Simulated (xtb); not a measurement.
# C2HBrN2O (SMILES Brc1ncno1) at GFN0-xTB

Aim: the vertical singlet–triplet gap of C2HBrN2O at GFN0-xTB, from 2 runs. 

Program for the calculation: xtb 6.7.1.

17 further runs of the same task are left out: 17 set aside as unsound or not needed.

### 1 The structure to begin with

The species is C2HBrN2O (7 atoms), meant as a singlet with charge 0. As SMILES, `Brc1ncno1`. Geometry: relaxed at GFN2-xTB.

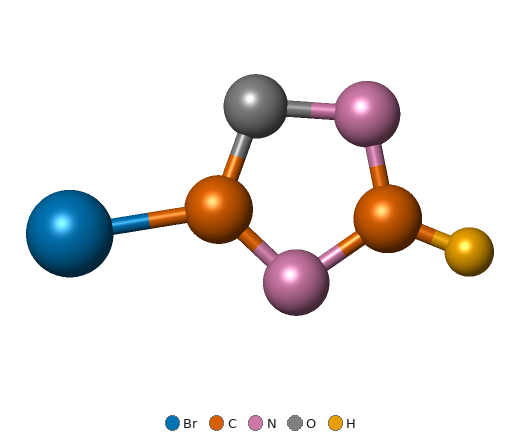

Viewed from a chosen angle; bromine blue, carbon orange, nitrogen pink, oxygen grey, hydrogen amber.

### 2 Energy and gradient at GFN0-xTB

Input file mol.xyz:

```xyz
7
start
Br    -2.59410     0.25078     0.92658
C     -0.85965     0.08767     0.35125
N     -0.44264    -0.06789    -0.86538
C      0.90348    -0.12718    -0.69611
N      1.27680    -0.01589     0.54209
O      0.12722     0.12711     1.24847
H      1.58889    -0.25460    -1.50690
```

On the command line:

```bash
$ xtb mol.xyz --grad --gfn 0 --chrg 0 | tee out.txt
```

The program printed:

```text
* xtb version 6.7.1
[...]
          :  # basis functions                  32          :
[...]
          :  # electrons                        32          :
[...]
 Zeroth order Hamiltonian       ...        0 min,  0.000 sec ( 13.007%)
[...]
         ::                     SUMMARY                     ::
         :::::::::::::::::::::::::::::::::::::::::::::::::::::
         :: total energy             -17.578959571459 Eh    ::
         :: gradient norm              0.067302160598 Eh/a0 ::
         :: HOMO-LUMO gap              3.913139846533 eV    ::
         ::.................................................::
         :: H0 energy                -17.571485850754 Eh    ::
         :: repulsion energy           0.135440433713 Eh    ::
         :: electrostat energy        -0.082733021327 Eh    ::
         :: -> Gsolv                   0.000000000000 Eh    ::
         ::    -> Gsasa                0.000000000000 Eh    ::
         ::    -> Gshift               0.000000000000 Eh    ::
         :: dispersion energy         -0.002271396807 Eh    ::
         :: short-range corr.         -0.057909736285 Eh    ::
         :: add. restraining           0.000000000000 Eh    ::
         :: total charge               0.000000000000 e     ::
         :::::::::::::::::::::::::::::::::::::::::::::::::::::
[...]
        16        2.0000           -0.4118606             -11.2073 (HOMO)
        17                         -0.2680554              -7.2942 (LUMO)
[...]
     #   Z          covCN         q      C6AA      α(0)
     1  35 Br       1.022    -0.180   185.564    21.978
     2   6 C        3.173     0.700    16.819     6.680
     3   7 N        1.922    -0.702    41.195     9.554
     4   6 C        3.163     0.638    17.641     6.846
     5   7 N        1.985    -0.454    32.490     8.488
     6   8 O        1.870    -0.076    15.343     5.301
     7   1 H        0.927     0.074     2.041     2.234
[...]
     #   Z sym  total        # sym  WBO       # sym  WBO       # sym  WBO
 ---------------------------------------------------------------------------
     1  35 Br   1.338 --     2 C    1.111
     2   6 C    3.897 --     3 N    1.379     6 O    1.314     1 Br   1.111
     3   7 N    2.875 --     2 C    1.379     4 C    1.252
     4   6 C    3.931 --     5 N    1.579     3 N    1.252     7 H    0.963
     5   7 N    2.893 --     4 C    1.579     6 O    1.123
     6   8 O    2.731 --     2 C    1.314     5 N    1.123
     7   1 H    0.999 --     4 C    0.963
 ---------------------------------------------------------------------------
[...]
          | TOTAL ENERGY              -17.578959571459 Eh   |
          | GRADIENT NORM               0.067302160598 Eh/α |
          | HOMO-LUMO GAP               3.913139846533 eV   |
           -------------------------------------------------
[...]
```

Standard error:

```text
normal termination of xtb
```

Run time: 0.025 s. Hardware: 1 thread of Intel Xeon Platinum 8488C (Sapphire Rapids), shared host.

### 3 The triplet, same level

Input file mol.coord:

```
$coord
     -4.902138539892      0.473905517534      1.750982432556  br
     -1.624503063035      0.165672289346      0.663766301275  c
     -0.836468371804     -0.128293506601     -1.635331193729  n
      1.707329759077     -0.240335368530     -1.315457252613  c
      2.412802315922     -0.030027748120      1.024401634898  n
      0.240410957575      0.240203087701      2.359266374812  o
      3.002566942157     -0.481124271330     -2.847628297199  h
$end
```

On the command line:

```bash
$ xtb --json --grad -u 2 --gfn 0 -- mol.coord > run.log 2> xtb.err
```

The program printed, cut to the lines that bear on the results:

```text
* xtb version 6.7.1
[...]
          :  # basis functions                  32          :
[...]
          :  # electrons                        32          :
[...]
 Zeroth order Hamiltonian       ...        0 min,  0.000 sec ( 12.352%)
[...]
         ::                     SUMMARY                     ::
         :::::::::::::::::::::::::::::::::::::::::::::::::::::
         :: total energy             -17.435171471877 Eh    ::
         :: gradient norm              0.178847768810 Eh/a0 ::
         :: HOMO-LUMO gap              0.766599297849 eV    ::
         ::.................................................::
         :: H0 energy                -17.427697751168 Eh    ::
         :: repulsion energy           0.135440433710 Eh    ::
         :: electrostat energy        -0.082733021327 Eh    ::
         :: -> Gsolv                   0.000000000000 Eh    ::
         ::    -> Gsasa                0.000000000000 Eh    ::
         ::    -> Gshift               0.000000000000 Eh    ::
         :: dispersion energy         -0.002271396807 Eh    ::
         :: short-range corr.         -0.057909736285 Eh    ::
         :: add. restraining           0.000000000000 Eh    ::
         :: total charge               0.000000000000 e     ::
         :::::::::::::::::::::::::::::::::::::::::::::::::::::
[...]
        17        1.0000           -0.2680554              -7.2942 (HOMO)
        18        0.0000           -0.2398834              -6.5276 (LUMO)
[...]
          | TOTAL ENERGY              -17.435171471877 Eh   |
          | GRADIENT NORM               0.178847768810 Eh/α |
          | HOMO-LUMO GAP               0.766599297849 eV   |
           -------------------------------------------------
[...]
```

Standard error:

```text
normal termination of xtb
```

Run time: 0.025 s. Hardware: 1 thread of Intel Xeon Platinum 8488C (Sapphire Rapids), shared host.

### 4 Outcome

Level: GFN0-xTB.

| quantity | value |
| --- | --- |
| singlet: total energy | -17.57896 Eh |
| singlet: dipole moment | 3.16 D |
| singlet: HOMO energy | -11.21 eV |
| singlet: LUMO energy | -7.29 eV |
| singlet: HOMO–LUMO gap | 3.91 eV |
| singlet: dispersion energy | -5.96 kJ/mol |
| singlet: largest force on an atom | 2.433 eV/Å |
| singlet: mean polarisability (D4 model) | 61.1 bohr³ |
| triplet: total energy | -17.43517 Eh |
| triplet: dipole moment | 9.28 D |
| triplet: HOMO energy (partly filled) | -7.29 eV |
| triplet: LUMO energy | -6.53 eV |
| triplet: dispersion energy | -5.96 kJ/mol |
| triplet: largest force on an atom | 5.207 eV/Å |
| triplet: mean polarisability (D4 model) | 61.1 bohr³ |
| vertical energy of the triplet above the singlet | 3.913 eV |

**Reading.** The method runs without spin polarisation, so open shells lack the exchange term that lowers high spin: such gaps come out too high and can have the wrong sign. The largest force (singlet) is 2.43 eV/Å: the shape isn't a stationary point for this species at this level. At this shape the triplet lies 3.91 eV (378 kJ/mol) above the singlet.
